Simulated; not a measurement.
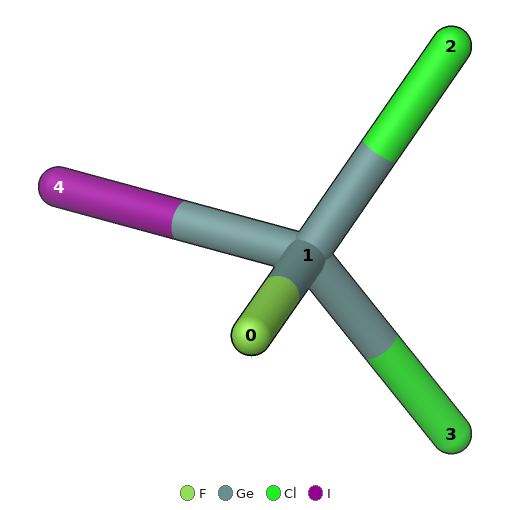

Starting geometry of the run. Atoms are numbered from 0, in the order of the input.

The calculation was set up as follows.

```yaml
crystal:
  periodic: [false, false, false]
  atoms:
    - {symbol: F, position_ang: [-0.395740, -0.050008, 1.716875]}
    - {symbol: Ge, position_ang: [-0.006633, -0.060081, 0.044763]}
    - {symbol: Cl, position_ang: [1.716243, -1.269672, -0.167055]}
    - {symbol: Cl, position_ang: [-1.643804, -0.957139, -0.950848]}
    - {symbol: I, position_ang: [0.379733, 2.263200, -0.685136]}
basis:
  gaussian: {orbitals: def2-SVP}
hamiltonian: {xc: {name: revPBE}, dispersion: d3bjatm}
md: {timestep: 2 fs, n_steps: 20, ensemble: nve, temperature: 500, initial_velocities: maxwell_boltzmann, seed: 712}
```

Command:

```sh
dft run in.yaml --threads 2 --pin off --events-out ev --progress --plain --max-ram 22528MiB --backend cpu
```

What the program printed (its end):

```
mean field -92359.48185438 eV, -3394.1483546431 hartree, gradient 2.5e-5 eV, S^2 0.000000; 0 other end points of the search recorded, 0 dependent functions left out
the calculation of the forces begins
reference -92359.48189043 eV, -3394.1483559680 hartree; 50, 50 occupied and 58, 58 virtual orbitals, 1205 factors
md step    19: t =    38.00 fs  T =   378.0 K  F+E_penalty+E_count = -92359.88639130 eV  E_kin = 0.146583 eV  conserved = -92359.73980829 eV  (27 SCF iters)
these checks for a lower state are left out or cut short: starts, cluster_reference, orbital_swaps, neighbouring_geometries, increment
1205 factors; their error is unknown
mean field -92359.46675553 eV, -3394.1477997706 hartree, gradient 2.5e-5 eV, S^2 0.000000; 0 other end points of the search recorded, 0 dependent functions left out
the calculation of the forces begins
reference -92359.46679164 eV, -3394.1478010978 hartree; 50, 50 occupied and 58, 58 virtual orbitals, 1205 factors
1205 factors; their error is unknown
mean field -92359.46675553 eV, -3394.1477997706 hartree, gradient 2.5e-5 eV, S^2 0.000000; 1 other end points of the search recorded, 0 dependent functions left out
the calculation of the forces begins
reference -92359.46679164 eV, -3394.1478010978 hartree; 50, 50 occupied and 58, 58 virtual orbitals, 1205 factors
md step    20: t =    40.00 fs  T =   337.1 K  F+E_penalty+E_count = -92359.87041310 eV  E_kin = 0.130711 eV  conserved = -92359.73970180 eV  (27 SCF iters)
Total energy: -92359.87044922 eV, -3394.1626352401 hartree
Atom 0 at    -0.268595    -0.095951     1.783998 Å, force    -0.357171     0.184127     0.353942 eV/Å
Atom 1 at    -0.021077    -0.036091     0.067296 Å, force     0.677505    -1.113501    -0.728995 eV/Å
Atom 2 at     1.697331    -1.447416    -0.133036 Å, force    -0.552888     0.750485    -0.068518 eV/Å
Atom 3 at    -1.640665    -1.048091    -1.017122 Å, force     0.269915     0.434227     0.365475 eV/Å
Atom 4 at     0.373371     2.331407    -0.699070 Å, force    -0.037361    -0.255338     0.078095 eV/Å
Dipole moment:    -0.016294     0.368050    -0.200120 e Å
```

Self-consistency was reached.

Time and hardware: the run behind this (5 atoms in its input) took 36 s on 2 threads of AMD EPYC 7R13. The host was shared with other jobs. The program was a development build.
